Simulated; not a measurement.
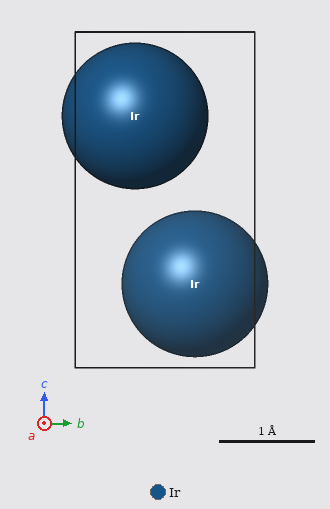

Figure 1. The input geometry (spheres-only view of the cell of the calculation, along the a axis). An atom can appear more than once, as a periodic image.

## Run report: Ir, geometry relaxation

System: Ir (P6₃/mmc, 2 atoms in the cell).
Method: DFT, PBE, PAW with the program's default frozen-core files, scalar-relativistic, no spin polarisation.

Its volume is 0.50 times that of the source entry. It belongs to a series of runs on one base structure; here: shape and atoms relaxed at 0.5 of the volume.

## Input file
```yaml
crystal:
  lattice:
    - [2.1813074829, 0.0, 0.0]
    - [-1.0906537414, 1.8890676936, 0.0]
    - [0.0, 0.0, 3.5346445343]
  atoms:
    - { symbol: Ir, position: [0.3333333333, 0.6666666667, 0.25] }
    - { symbol: Ir, position: [0.6666666667, 0.3333333333, 0.75] }
kpoints:
  mp_grid: { grid: [18, 18, 10] }
scf:
  occupations: { method: fermi_dirac, width: 0.05 }
hamiltonian:
  xc: pbe
  pseudopotentials: { kind: paw }
output:
  forces: true
  stress: true
relax:
  f_tol: 0.005
  max_steps: 30
  cell: { stress_tol: 0.53, fix: [volume] }
```

Machine: 1 thread of Intel Xeon (Sapphire Rapids), 32 GiB of memory available, shared host.

Command:
```bash
dft run input.yaml --threads 1 --pin off --max-ram 2048MiB --backend cpu --events-out ev --progress --plain --runs-dir out
```

## The program's output
```
Engine: dft, x86_64-unknown-linux-gnu
Pseudopotentials: kind: paw
Pseudopotential: Ir, paw, valence charge 17, recommended cutoff 420 eV (normal), Ir.paw
Functional definition: PBE
  parameter kappa = 0.804
  parameter beta = 0.06672455060314922
  exchange = pbe_x(kappa = kappa, mu = beta*pi^2/3)
  correlation = pbe_c(beta = beta)
Crystal: 2 atoms, lattice volume = 14.565 Å³
Basis set: ecut = 420 eV, 287 PW (Γ), exchange–correlation on 30×30×48 points (8 copies of the dense FFT grid, shifted against one another)
Bands: 21, of which v1, the nominal top of the filled ones, is band 17 counted from 1 (16 counted from 0)
Symmetry: 24 space group operations
Space group: P63/mmc (ITA 194), of the structure as read, at distance tolerance 2.4e-5 Å
k-points: 222 of 3240
Non-local potential: Ir, projectors of the file, l = 0: 3, l = 1: 2, l = 2: 2, l = 3: 1
PAW form: soft (Blöchl's): semilocal exchange-correlation on the pseudo side does not see the compensation charge
PAW one-centre angular grid: Ir, 590 points (default); XC on 64 Gauss nodes
Initial density: superposition of atomic densities (neutral atoms: chi_scale 0, normalization atom), corrected by the library's trained network
Initial wavefunctions: pseudopotential atomic-orbital guess
Functional: x = pbe(κ = 0.804, μ = 0.2195149727645171), c = pbe(β = 0.06672455060314922)
SCF iter   1: F=—  HF=-23919.642329 eV  |F-HF|=—  |Δ(HF+E_count)|=         —  Δρ=1.42e0  dr2=1.72e2  ethr=1.77e-3  ⟨swp⟩=7.7  Hψ=27464  notcnv=0
preconditioner: auto → none  [metal: Δε(μ)=0.034 eV  Ē_g=17.247 eV  σ=0.050 eV  W_gap=0.17  n_scr=2 (ndim 8)  ℏωp=41.3 eV  f_vac=0.000  D(μ)=0.92/eV (n_scr^D=8)  sad-step TF]
SCF iter   2: F=—  HF=-23864.069818 eV  |F-HF|=—  |Δ(HF+E_count)|=    5.56e1  Δρ=7.84e-1  dr2=5.35e1  ethr=1.77e-3  ⟨swp⟩=4.4  Hψ=16229  notcnv=0  defer=22
SCF iter   3: F=—  HF=-23840.714890 eV  |F-HF|=—  |Δ(HF+E_count)|=    2.34e1  Δρ=4.92e-2  dr2=1.33e-1  ethr=1.77e-3  ⟨swp⟩=4.4  Hψ=16323  notcnv=0  defer=16
SCF iter   4: F=—  HF=-23840.757315 eV  |F-HF|=—  |Δ(HF+E_count)|=   4.24e-2  Δρ=1.16e-2  dr2=1.07e-2  ethr=3.91e-4  ⟨swp⟩=2.7  Hψ=11264  notcnv=0  defer=41
SCF iter   5: F=—  HF=-23840.758515 eV  |F-HF|=—  |Δ(HF+E_count)|=   1.20e-3  Δρ=1.98e-3  dr2=2.48e-4  ethr=3.15e-5  ⟨swp⟩=2.3  Hψ=9111  notcnv=0  defer=42
SCF iter   6: F=—  HF=-23840.758492 eV  |F-HF|=—  |Δ(HF+E_count)|=   2.26e-5  Δρ=9.70e-5  dr2=5.45e-7  ethr=7.28e-7  ⟨swp⟩=2.1  Hψ=7953  notcnv=0  defer=42
SCF iter   7: F=—  HF=-23840.758476 eV  |F-HF|=—  |Δ(HF+E_count)|=   1.67e-5  Δρ=1.94e-5  dr2=1.96e-8  ethr=2.94e-10  ⟨swp⟩=5.2  Hψ=18536  notcnv=0
SCF iter   8: F=-23840.758476 eV  HF=-23840.758476 eV  |F-HF|=1.42e-10  |Δ(HF+E_count)|=   1.02e-8  Δρ=1.92e-6  dr2=3.00e-10  ethr=5.76e-11  ⟨swp⟩=2.0  Hψ=16958  notcnv=0
SCF 1 converged in 8 iterations: F = -23840.758476 eV  dr2 = 3.00e-10
  greatest PAW one-centre occupation: 1.026 electrons in one spin orbital (limit 2), on the Ir atom at site 1 (counted from 0), in its partial waves of l = 1
relax step   1: F+E_penalty+E_count = -23840.75847570 eV  Δ(F+E_penalty+E_count) = +0.000e0 eV  max|allowed force component| = 9.252e-18 eV/Å  Δτ_max = 0.0000 Å  P = +1245.200 GPa  Ω = 14.565 Å³  fix = [volume]  reactions: volume +1245.200 GPa  (8 SCF iters, dr2 threshold 1.00e-7 eV, accepted)
Initial density: handed on by an earlier stage of this run
Initial wavefunctions: those handed on with the density
iter 1 solved again at ethr=4.73e-7 eV; its pass at ethr=3.10e-3 eV (dr2=1.61e-4 eV) is discarded
SCF iter   1: F=—  HF=-23840.765266 eV  |F-HF|=—  |Δ(HF+E_count)|=         —  Δρ=1.95e-3  dr2=1.44e-4  ethr=4.73e-7  ⟨swp⟩=2.8  Hψ=29631  notcnv=0
preconditioner: auto → none  [metal: Δε(μ)=0.009 eV  Ē_g=16.907 eV  σ=0.050 eV  W_gap=0.04  n_scr=2 (ndim 8)  ℏωp=41.3 eV  f_vac=0.000  D(μ)=0.79/eV (n_scr^D=2)]
SCF iter   2: F=—  HF=-23840.765239 eV  |F-HF|=—  |Δ(HF+E_count)|=   2.71e-5  Δρ=9.14e-4  dr2=2.35e-5  ethr=4.24e-7  ⟨swp⟩=1.7  Hψ=5884  notcnv=0
iter 3 did not close the SCF: its close was put off for the readings that it lacked (scf_convergence_deferred on its scf_iter line)
SCF iter   3: F=-23840.765241 eV  HF=-23840.765240 eV  |F-HF|=7.39e-8  |Δ(HF+E_count)|=   1.31e-6  Δρ=7.93e-5  dr2=1.21e-7  ethr=6.92e-8  ⟨swp⟩=2.4  Hψ=7263  notcnv=0
iter 4 did not close the SCF: its close was put off for the readings that it lacked (scf_convergence_deferred on its scf_iter line)
SCF iter   4: F=-23840.765241 eV  HF=-23840.765241 eV  |F-HF|=5.86e-10  |Δ(HF+E_count)|=   9.97e-8  Δρ=7.30e-6  dr2=1.95e-9  ethr=3.55e-10  ⟨swp⟩=2.4  Hψ=8301  notcnv=0
iter 5 did not close the SCF: its close was put off for the readings that it lacked (scf_convergence_deferred on its scf_iter line)
SCF iter   5: F=-23840.765241 eV  HF=-23840.765241 eV  |F-HF|=2.18e-11  |Δ(HF+E_count)|=  2.62e-10  Δρ=1.56e-6  dr2=7.08e-11  ethr=5.74e-12  ⟨swp⟩=2.1  Hψ=7677  notcnv=0
SCF iter   6: F=-23840.765241 eV  HF=-23840.765241 eV  |F-HF|=2.91e-11  |Δ(HF+E_count)|=  1.46e-11  Δρ=1.60e-7  dr2=6.07e-13  ethr=1.00e-12  ⟨swp⟩=1.0  Hψ=10220  notcnv=0
SCF 2 converged in 6 iterations: F = -23840.765241 eV  dr2 = 6.07e-13
relax step   2: F+E_penalty+E_count = -23840.76524057 eV  Δ(F+E_penalty+E_count) = -6.765e-3 eV  max|allowed force component| = 1.573e-16 eV/Å  Δτ_max = 0.0000 Å  P = +1244.383 GPa  Ω = 14.565 Å³  energy of the carried Pulay correction = -1.359e-5 eV  fix = [volume]  reactions: volume +1244.383 GPa  (6 SCF iters, dr2 threshold 2.00e-7 eV, accepted)
iter 1 solved again at ethr=6.05e-8 eV; its pass at ethr=3.10e-3 eV (dr2=2.06e-5 eV) is discarded
SCF iter   1: F=—  HF=-23840.768580 eV  |F-HF|=—  |Δ(HF+E_count)|=         —  Δρ=7.37e-4  dr2=1.83e-5  ethr=6.05e-8  ⟨swp⟩=3.5  Hψ=27265  notcnv=0
preconditioner: auto → none  [metal: Δε(μ)=0.042 eV  Ē_g=16.902 eV  σ=0.050 eV  W_gap=0.21  n_scr=2 (ndim 8)  ℏωp=41.3 eV  f_vac=0.000  D(μ)=0.85/eV (n_scr^D=2)]
SCF iter   2: F=—  HF=-23840.768569 eV  |F-HF|=—  |Δ(HF+E_count)|=   1.19e-5  Δρ=3.49e-4  dr2=3.20e-6  ethr=5.37e-8  ⟨swp⟩=1.3  Hψ=5161  notcnv=0
iter 3 did not close the SCF: its close was put off for the readings that it lacked (scf_convergence_deferred on its scf_iter line)
SCF iter   3: F=-23840.768569 eV  HF=-23840.768569 eV  |F-HF|=5.98e-9  |Δ(HF+E_count)|=   1.18e-7  Δρ=2.53e-5  dr2=1.35e-8  ethr=9.43e-9  ⟨swp⟩=2.2  Hψ=6928  notcnv=0
iter 4 did not close the SCF: its close was put off for the readings that it lacked (scf_convergence_deferred on its scf_iter line)
SCF iter   4: F=-23840.768569 eV  HF=-23840.768569 eV  |F-HF|=1.16e-10  |Δ(HF+E_count)|=   9.40e-9  Δρ=3.23e-6  dr2=3.64e-10  ethr=3.98e-11  ⟨swp⟩=2.2  Hψ=8228  notcnv=0
iter 5 did not close the SCF: its close was put off for the readings that it lacked (scf_convergence_deferred on its scf_iter line)
SCF iter   5: F=-23840.768569 eV  HF=-23840.768569 eV  |F-HF|=1.09e-11  |Δ(HF+E_count)|=  4.00e-11  Δρ=6.88e-7  dr2=1.15e-11  ethr=1.07e-12  ⟨swp⟩=2.6  Hψ=8345  notcnv=0
SCF iter   6: F=-23840.768569 eV  HF=-23840.768569 eV  |F-HF|=7.28e-12  |Δ(HF+E_count)|=  7.28e-12  Δρ=4.82e-8  dr2=9.35e-14  ethr=1.00e-12  ⟨swp⟩=1.0  Hψ=10212  notcnv=0
SCF 3 converged in 6 iterations: F = -23840.768569 eV  dr2 = 9.35e-14
relax step   3: F+E_penalty+E_count = -23840.76856875 eV  Δ(F+E_penalty+E_count) = -3.328e-3 eV  max|allowed force component| = 6.014e-17 eV/Å  Δτ_max = 0.0000 Å  P = +1244.553 GPa  Ω = 14.565 Å³  energy of the carried Pulay correction = -8.700e-6 eV  fix = [volume]  reactions: volume +1244.553 GPa  (6 SCF iters, dr2 threshold 2.00e-7 eV, accepted)
Initial wavefunctions: pseudopotential atomic-orbital guess (no wavefunctions were taken with the density)
iter 1 solved again at ethr=1.47e-9 eV; its pass at ethr=3.10e-3 eV (dr2=4.99e-7 eV) is discarded
SCF iter   1: F=—  HF=-23840.768590 eV  |F-HF|=—  |Δ(HF+E_count)|=         —  Δρ=3.84e-5  dr2=3.29e-8  ethr=1.47e-9  ⟨swp⟩=4.7  Hψ=39292  notcnv=0
SCF iter   2: F=—  HF=-23840.768580 eV  |F-HF|=—  |Δ(HF+E_count)|=   9.72e-6  Δρ=1.72e-5  dr2=5.81e-9  ethr=9.69e-11  ⟨swp⟩=2.8  Hψ=8167  notcnv=0
iter 3 did not close the SCF: its close was put off for the readings that it lacked (scf_convergence_deferred on its scf_iter line)
SCF iter   3: F=-23840.768580 eV  HF=-23840.768580 eV  |F-HF|=5.82e-11  |Δ(HF+E_count)|=   2.31e-9  Δρ=1.84e-6  dr2=5.99e-11  ethr=1.71e-11  ⟨swp⟩=2.0  Hψ=8339  notcnv=0
iter 4 did not close the SCF: its close was put off for the readings that it lacked (scf_convergence_deferred on its scf_iter line)
SCF iter   4: F=-23840.768580 eV  HF=-23840.768580 eV  |F-HF|=1.09e-11  |Δ(HF+E_count)|=  6.18e-11  Δρ=1.60e-7  dr2=7.99e-13  ethr=1.00e-12  ⟨swp⟩=1.1  Hψ=4685  notcnv=0
iter 5 did not close the SCF: its close was put off for the readings that it lacked (scf_convergence_deferred on its scf_iter line)
SCF iter   5: F=-23840.768580 eV  HF=-23840.768580 eV  |F-HF|=1.09e-11  |Δ(HF+E_count)|=  3.64e-12  Δρ=2.85e-8  dr2=5.73e-14  ethr=1.00e-12  ⟨swp⟩=1.0  Hψ=4662  notcnv=0
iter 6 did not close the SCF: its close was put off for the readings that it lacked (scf_convergence_deferred on its scf_iter line)
SCF iter   6: F=-23840.768580 eV  HF=-23840.768580 eV  |F-HF|=0.00e0  |Δ(HF+E_count)|=  7.28e-12  Δρ=5.35e-9  dr2=2.05e-15  ethr=1.00e-12  ⟨swp⟩=1.0  Hψ=4662  notcnv=0
SCF iter   7: F=-23840.768580 eV  HF=-23840.768580 eV  |F-HF|=2.91e-11  |Δ(HF+E_count)|=  1.46e-11  Δρ=2.27e-9  dr2=4.30e-16  ethr=1.00e-12  ⟨swp⟩=1.6  Hψ=10557  notcnv=0
SCF 4 converged in 7 iterations: F = -23840.768580 eV  dr2 = 4.30e-16
relax step   4: F+E_penalty+E_count = -23840.76857994 eV  Δ(F+E_penalty+E_count) = -1.119e-5 eV  max|allowed force component| = 8.327e-17 eV/Å  Δτ_max = 0.0000 Å  P = +1244.552 GPa  Ω = 14.565 Å³  fix = [volume]  reactions: volume +1244.552 GPa  stress off target by 3.51e-1 GPa on what of the cell is left free  SCF on the basis re-selected at this cell (its energy is not comparable with the rows above)  (7 SCF iters)
```

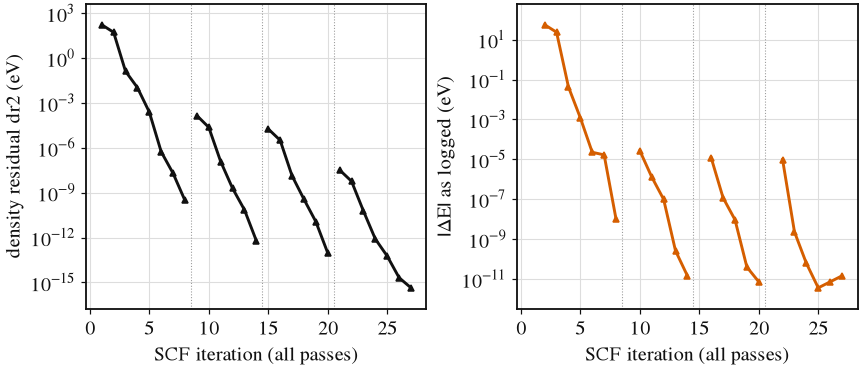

Figure 2. Convergence of the self-consistent field: density residual dr2 and size of the energy change against the SCF iteration. The dotted lines part the SCF passes of the relaxation: geometry steps, rejected trials and re-solves on a re-selected basis. The passes take 8, 6, 6 and 7 iterations.

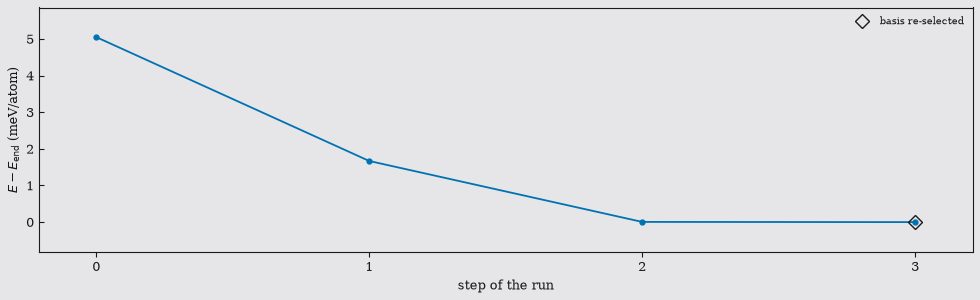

Figure 3. Progress of the relaxation, step by step (the first geometry is step 0 here and step 1 in the log).

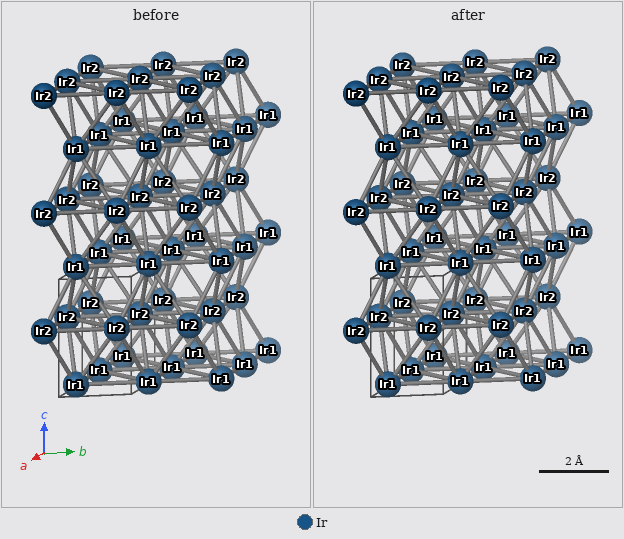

Figure 4. Before (left) and after (right) the relaxation, at one scale (ball-and-stick view of the cell of the calculation, repeated 3 × 3 × 3, seen slightly off an axis). Over 2 geometry steps the energy falls by 5.0 meV per atom. All forces vanish by symmetry, so only the cell relaxes. The pressure goes from 1245.20 to 1244.55 GPa. The atoms keep their places relative to the cell (all moves are under 0.005 Å). The drawn cell changes at constant volume: a = b 2.181 → 2.174 Å (−0.3 %), c 3.535 → 3.558 Å (+0.7 %). Among the contacts that change: Ir1–Ir1 2.181 → 2.174 Å, Ir1–Ir2 2.170 → 2.177 Å. The space group stays P6_3/mmc (No. 194). A last SCF at the same geometry on a re-selected plane-wave basis shifts the energy by next to nothing (0.0 meV per atom). (Atoms are counted from 1 in the order of the input.)

```
basis re-selected at this cell: Δ(F+E_penalty+E_count) = -1.119e-5 eV, ΔP = -0.001 GPa vs the last step (what re-selecting the basis moved, of the pressure what is left beyond the Pulay correction that the steps carried, after the strain that the cell walked since its last selection, with what the two solves' SCF thresholds leave and, on support functions, any second-order correction that the steps lacked; it is no measure of the basis error at this ecutwfc). This SCF's stress stands 3.51e-1 GPa from its target on what of the cell is left free (relax.cell.stress_tol is 5.30e-1 GPa) and its largest allowed force component is 8.33e-17 eV/Å (relax.f_tol is 5.00e-3 eV/Å): within both
SCF converged after 7 iterations
Free energy (F): -23840.768580 eV
Harris-Foulkes:  -23840.768580 eV  (|F-HF|=2.91e-11)
Internal energy: -23840.761703 eV  (E = F + TS)
E sigma→0 (E₀):  -23840.765142 eV
Entropy (-TS):   -0.006877 eV (-3.438 meV/atom)
Fermi energy:    55.811171 eV
--- Per-component energies (eV) ---
  E_band       = 686.096368
  E_kinetic    = 1378.972311
  E_local      = -579.208987  (includes V_loc(G=0)·N_el)
  E_nonlocal   = 174.134433
  E_hartree    = 424.099500
  E_xc         = -568.789501
  E_vxc        = -644.174072  (∫ρ·V_xc dr)
  E_paw        = -18469.201834  (= ΣΔE_a)
  E_vpaw       = -491.826401  (= ΣTr[D̂ρ^β])
  E_aug_tail   = 0.000084  (compensation charges beyond the density's cutoff)
  E_ewald      = -6200.767710
  E_smearing   = -0.006877  (= −TS)
  E_closure    = 0.000000  (closes the sum)
  Σ components = -23840.768580   (vs F -23840.768580, Δ=0.00e0)
--- Forces (eV/Å), atoms counted from 1 ---
  atom   1  Ir    -0.00000000    -0.00000000    -0.00000000
  atom   2  Ir    -0.00000000     0.00000000     0.00000000
  max |Σ_I F_I| component: 2.78e-17 eV/Å
--- Stress (GPa, compression-positive) ---
     1244.727462       0.000000      -0.000000
        0.000000    1244.727462       0.000000
       -0.000000       0.000000    1244.201692
  P = ⅓ Tr σ = 1244.5522 GPa (12445.522 kbar)
--- Relaxed structure (3 steps of the walk, 3 accepted, 1 SCFs on fresh bases) ---
  F+E_penalty+E_count = -23840.76857994 eV   max|allowed force component| = 8.327e-17 eV/Å   (the final SCF, on the basis selected at the relaxed cell)
  cell:  # Å, volume = 14.5650 Å³
    - [2.1740581410149713, -2.8771646734276234e-11, -1.7704066600479838e-33]
    - [-1.0870290704825687, 1.882789579437722, 9.100327574147197e-34]
    - [-2.86881068972431e-33, 4.6458472708086e-35, 3.558256200525141]
  atoms:
    - { symbol: Ir, position: [0.33333333333333326, 0.6666666666666665, 0.25000000000000006] }
    - { symbol: Ir, position: [0.6666666666666666, 0.3333333333333333, 0.7500000000000001] }
```

## Trajectory as extended XYZ (Å, eV, eV/Å), 4 frames, from step=1 to step=4
```
2
Lattice="2.1813 0.0000 0.0000 -1.0907 1.8891 0.0000 0.0000 0.0000 3.5346" Properties=species:S:1:pos:R:3:forces:R:3 step=1 energy=-23840.75848 pressure_GPa=1245.20
Ir    0.0000    1.2594    0.8837    0.0000   0.0000   0.0000
Ir    1.0907    0.6297    2.6510    0.0000   0.0000   0.0000
2
Lattice="2.1700 0.0000 0.0000 -1.0850 1.8793 0.0000 0.0000 0.0000 3.5715" Properties=species:S:1:pos:R:3:forces:R:3 step=2 energy=-23840.76524 pressure_GPa=1244.38
Ir    0.0000    1.2529    0.8929    0.0000   0.0000   0.0000
Ir    1.0850    0.6264    2.6786    0.0000   0.0000   0.0000
2
Lattice="2.1741 0.0000 0.0000 -1.0870 1.8828 0.0000 0.0000 0.0000 3.5583" Properties=species:S:1:pos:R:3:forces:R:3 step=3 energy=-23840.76857 pressure_GPa=1244.55
Ir    0.0000    1.2552    0.8896    0.0000   0.0000   0.0000
Ir    1.0870    0.6276    2.6687    0.0000   0.0000   0.0000
2
Lattice="2.1741 0.0000 0.0000 -1.0870 1.8828 0.0000 0.0000 0.0000 3.5583" Properties=species:S:1:pos:R:3:forces:R:3 step=4 energy=-23840.76858 pressure_GPa=1244.55
Ir    0.0000    1.2552    0.8896    0.0000   0.0000   0.0000
Ir    1.0870    0.6276    2.6687    0.0000   0.0000   0.0000
```

## Results in brief

| quantity | value |
| --- | --- |
| outcome | converged |
| space group (tolerance 0.01 Å) | P6₃/mmc (194) |
| electrons treated | 34 |
| free energy | −23840.7686 eV |
| Fermi energy | 55.811 eV |
| pressure | 1244.55 GPa |
| final volume | 14.56 Å³ |
| largest force (length of the vector) at the end | under 0.001 eV/Å |
| final cell | a = 2.174 Å, b = 2.174 Å, c = 3.558 Å, α = 90.00°, β = 90.00°, γ = 120.00° |
| wall time | 9.2 s |
| peak memory | 0.41 GiB |

## Remarks

Spin–orbit coupling is left out, which matters for Ir. The cell is under a pressure of 1245 GPa at this level, so it is not at its equilibrium volume.
